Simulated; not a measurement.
# Two runs on W

System: W (Im-3m, 1 atom in the cell).
Method of run 1: DFT PBE, spin-orbit coupling, plane waves, PAW.

Text and figures count atoms from 1; the logs count them from 0 in places.

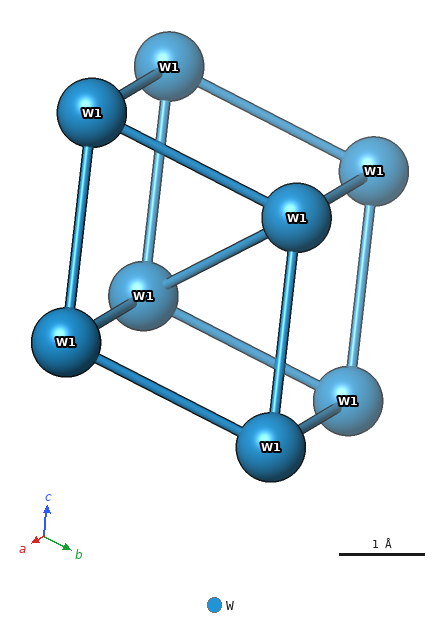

The input geometry (ball-and-stick view of the cell of the calculation, seen slightly off an axis; atoms are numbered from 1 in the order of the input).

## Input file, run 1
```yaml
crystal:
  lattice:
    - [-1.5923437674, 1.5923437674, 1.5923437674]
    - [1.5923437674, -1.5923437674, 1.5923437674]
    - [1.5923437674, 1.5923437674, -1.5923437674]
  atoms:
    - { symbol: W, position: [0.0, 0.0, 0.0] }
basis:
  ecutwfc: 600
  ecutrho_ratio: 5
kpoints:
  mp_grid: { grid: [18, 18, 18] }
hamiltonian:
  xc: pbe
scf:
  occupations: { method: gaussian, width: 0.05 }
output:
  forces: true
  stress: true
  eigenvalues: true
  populations: true
magnetization:
  noncollinear: true
  spin_orbit: true
```

Hardware: 8 threads of an x86-64 CPU, shared host.

## Output, shortened to warnings, some set-up lines, iterations and results (run 1)
```
Basis set: ecut = 600 eV, 555 PW (Γ), exchange–correlation on 50×50×50 points (8 copies of the dense FFT grid, shifted against one another)
Symmetry: 48 space group operations + 48 with time reversal
k-points: 195 of 5832
Initial density: superposition of atomic densities (chi_scale 0.1, normalization cell)
[...]
SCF iter   1: F=—  HF=-10409.659269 eV  |F-HF|=—  |Δ(HF+E_count)|=         —  Δρ=6.26e-2  dr2=5.20e-1  dr2_m=0.00e0 (ungated)  ethr=3.10e-3  |M|=0.00e0 ∫|m|=0.00e0 μB  …
SCF iter   2: F=—  HF=-10409.520636 eV  |F-HF|=—  |Δ(HF+E_count)|=   1.39e-1  Δρ=3.78e-2  dr2=1.49e-1  dr2_m=0.00e0 (ungated)  ethr=3.10e-3  |M|=0.00e0 ∫|m|=0.00e0 μB  …
SCF iter   3: F=—  HF=-10409.485321 eV  |F-HF|=—  |Δ(HF+E_count)|=   3.53e-2  Δρ=9.65e-3  dr2=4.67e-3  dr2_m=0.00e0 (ungated)  ethr=1.06e-3  |M|=0.00e0 ∫|m|=0.00e0 μB  …
SCF iter   4: F=—  HF=-10409.486008 eV  |F-HF|=—  |Δ(HF+E_count)|=   6.87e-4  Δρ=5.64e-4  dr2=4.12e-5  dr2_m=0.00e0 (ungated)  ethr=3.34e-5  |M|=0.00e0 ∫|m|=0.00e0 μB  …
SCF iter   5: F=—  HF=-10409.485991 eV  |F-HF|=—  |Δ(HF+E_count)|=   1.69e-5  Δρ=7.84e-5  dr2=2.42e-7  dr2_m=0.00e0 (ungated)  ethr=2.95e-7  |M|=0.00e0 ∫|m|=0.00e0 μB  …
SCF iter   6: F=-10409.485991 eV  HF=-10409.485991 eV  |F-HF|=1.09e-9  |Δ(HF+E_count)|=   1.17e-7  Δρ=4.92e-6  dr2=6.64e-10  dr2_m=0.00e0 (ungated)  ethr=7.14e-10  |M|=0.00e0 …
SCF 1 converged in 6 iterations: F = -10409.485991 eV  dr2 = 6.64e-10
SCF converged after 6 iterations
Magnetization: |M| = 0.0000 μB,  M = (+0.0000, +0.0000, +0.0000) μB
Absolute magnetization: 0.0000 μB (∫|m|)
  site 0: m = (+0.0000, +0.0000, +0.0000) μB, |m| = 0.0000 μB  (R = 1.14 Å)
Free energy (F): -10409.485991 eV
Harris-Foulkes:  -10409.485991 eV  (|F-HF|=1.09e-9)
Internal energy: -10409.485373 eV  (E = F + TS)
E sigma→0 (E₀):  -10409.485682 eV
Entropy (-TS):   -0.000618 eV (-0.618 meV/atom)
Fermi energy:    22.138439 eV
--- Per-component energies (eV) ---
  E_band       = -90.626055
  E_kinetic    = 449.350325
  E_local      = -611.020806  (includes V_loc(G=0)·N_el)
  E_nonlocal   = -4.418262
  E_hartree    = 218.811596
  E_xc         = -266.517315
  E_vxc        = -238.523449  (∫ρ·V_xc dr)
  E_paw        = -8583.112039  (= ΣΔE_a)
  E_vpaw       = -123.637079  (= ΣTr[D̂ρ^β])
  E_aug_tail   = -0.000008  (compensation charges beyond the density's cutoff)
  E_ewald      = -1612.578864
  E_smearing   = -0.000618  (= −TS)
  E_closure    = 0.000000  (closes the sum)
  Σ components = -10409.485991   (vs F -10409.485991, Δ=0.00e0)
--- Forces (eV/Å), atoms counted from 1 ---
  atom   1  W      0.00000000    -0.00000000     0.00000000
  max |Σ_I F_I| component: 4.60e-30 eV/Å
--- Stress (GPa, compression-positive) ---
       -0.021645       0.000000      -0.000000
       -0.000000      -0.021645      -0.000000
       -0.000000       0.000000      -0.021645
  P = ⅓ Tr σ = -0.0216 GPa (-0.216 kbar)
--- Löwdin populations: 1 site ---
  site symbol       q [e]
     0      W     13.8447
  spilling = 0.011091 (of n_electrons = 14.000000)
```

The input of run 2 differs as follows (lines with − go, lines with + come):
```diff
-    - [-1.5923437674, 1.5923437674, 1.5923437674]
-    - [1.5923437674, -1.5923437674, 1.5923437674]
-    - [1.5923437674, 1.5923437674, -1.5923437674]
+    - [-1.5902178052, 1.5902178052, 1.5902178052]
+    - [1.5902178052, -1.5902178052, 1.5902178052]
+    - [1.5902178052, 1.5902178052, -1.5902178052]
```

Predict how the results change.

With the same functional and potentials, run 2 lies 0.24 meV per atom higher. The pressure goes from −0.02 to 1.20 GPa. The volume per atom goes from 16.15 to 16.09 Å³. The cell is scaled evenly with the atoms at fixed fractional positions, so −ΔP/Δ ln V estimates the bulk modulus midway between the two volumes: about 300 GPa. The number of SCF iterations is the same.

## Output, shortened to warnings, some set-up lines, iterations and results (run 2)
```
Basis set: ecut = 600 eV, 555 PW (Γ), exchange–correlation on 50×50×50 points (8 copies of the dense FFT grid, shifted against one another)
Symmetry: 48 space group operations + 48 with time reversal
k-points: 195 of 5832
Initial density: superposition of atomic densities (chi_scale 0.1, normalization cell)
[...]
SCF iter   1: F=—  HF=-10409.657463 eV  |F-HF|=—  |Δ(HF+E_count)|=         —  Δρ=6.27e-2  dr2=5.16e-1  dr2_m=0.00e0 (ungated)  ethr=3.10e-3  |M|=0.00e0 ∫|m|=0.00e0 μB  …
SCF iter   2: F=—  HF=-10409.520096 eV  |F-HF|=—  |Δ(HF+E_count)|=   1.37e-1  Δρ=3.78e-2  dr2=1.47e-1  dr2_m=0.00e0 (ungated)  ethr=3.10e-3  |M|=0.00e0 ∫|m|=0.00e0 μB  …
SCF iter   3: F=—  HF=-10409.485063 eV  |F-HF|=—  |Δ(HF+E_count)|=   3.50e-2  Δρ=9.68e-3  dr2=4.66e-3  dr2_m=0.00e0 (ungated)  ethr=1.05e-3  |M|=0.00e0 ∫|m|=0.00e0 μB  …
SCF iter   4: F=—  HF=-10409.485765 eV  |F-HF|=—  |Δ(HF+E_count)|=   7.02e-4  Δρ=5.12e-4  dr2=2.88e-5  dr2_m=0.00e0 (ungated)  ethr=3.33e-5  |M|=0.00e0 ∫|m|=0.00e0 μB  …
SCF iter   5: F=—  HF=-10409.485755 eV  |F-HF|=—  |Δ(HF+E_count)|=   1.04e-5  Δρ=9.46e-5  dr2=3.96e-7  dr2_m=0.00e0 (ungated)  ethr=2.05e-7  |M|=0.00e0 ∫|m|=0.00e0 μB  …
SCF iter   6: F=-10409.485755 eV  HF=-10409.485755 eV  |F-HF|=1.09e-9  |Δ(HF+E_count)|=   9.30e-8  Δρ=4.73e-6  dr2=7.08e-10  dr2_m=0.00e0 (ungated)  ethr=7.14e-10  |M|=0.00e0 …
SCF 1 converged in 6 iterations: F = -10409.485755 eV  dr2 = 7.08e-10
SCF converged after 6 iterations
Magnetization: |M| = 0.0000 μB,  M = (+0.0000, +0.0000, +0.0000) μB
Absolute magnetization: 0.0000 μB (∫|m|)
  site 0: m = (+0.0000, +0.0000, +0.0000) μB, |m| = 0.0000 μB  (R = 1.14 Å)
Free energy (F): -10409.485755 eV
Harris-Foulkes:  -10409.485755 eV  (|F-HF|=1.09e-9)
Internal energy: -10409.485120 eV  (E = F + TS)
E sigma→0 (E₀):  -10409.485437 eV
Entropy (-TS):   -0.000635 eV (-0.635 meV/atom)
Fermi energy:    22.239066 eV
--- Per-component energies (eV) ---
  E_band       = -89.253502
  E_kinetic    = 449.553200
  E_local      = -608.234511  (includes V_loc(G=0)·N_el)
  E_nonlocal   = -4.404738
  E_hartree    = 218.051753
  E_xc         = -266.588283
  E_vxc        = -238.617454  (∫ρ·V_xc dr)
  E_paw        = -8583.127811  (= ΣΔE_a)
  E_vpaw       = -123.653560  (= ΣTr[D̂ρ^β])
  E_aug_tail   = -0.000008  (compensation charges beyond the density's cutoff)
  E_ewald      = -1614.734720
  E_smearing   = -0.000635  (= −TS)
  E_closure    = 0.000000  (closes the sum)
  Σ components = -10409.485755   (vs F -10409.485755, Δ=0.00e0)
--- Forces (eV/Å), atoms counted from 1 ---
  atom   1  W      0.00000000    -0.00000000     0.00000000
  max |Σ_I F_I| component: 1.45e-30 eV/Å
--- Stress (GPa, compression-positive) ---
        1.195466      -0.000000       0.000000
       -0.000000       1.195466       0.000000
       -0.000000      -0.000000       1.195466
  P = ⅓ Tr σ = 1.1955 GPa (11.955 kbar)
--- Löwdin populations: 1 site ---
  site symbol       q [e]
     0      W     13.8456
  spilling = 0.011030 (of n_electrons = 14.000000)
```

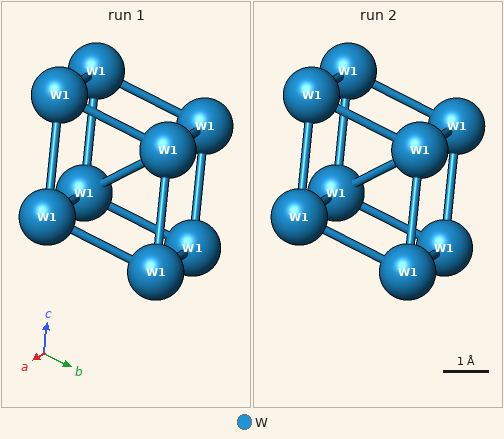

The two input geometries at one scale (ball-and-stick view of the cell of the calculation, seen slightly off an axis). No atom moves by more than 0.005 Å relative to the cell. The drawn cell changes as follows: a = b = c 2.758 → 2.754 Å (−0.1 %); the volume changes by −0.4 %.

## The two runs side by side

```csv
quantity,run 1,run 2
outcome,converged,converged
free energy per atom (eV),−10409.4860,−10409.4858
"energy per atom, smearing taken to zero (eV)",−10409.4857,−10409.4854
gap on the mesh (eV),0.00,0.00
net moment of the cell (μB),0.00,0.00
absolute moment of the cell (μB),0.00,0.00
pressure (GPa),−0.02,1.20
volume per atom (Å³),16.15,16.09
largest force (eV/Å),0.000,0.000
SCF iterations,6,6
irreducible k-points,195,195
plane waves at Γ,555,555
wall time (shared host),4.2 s,4.2 s
```
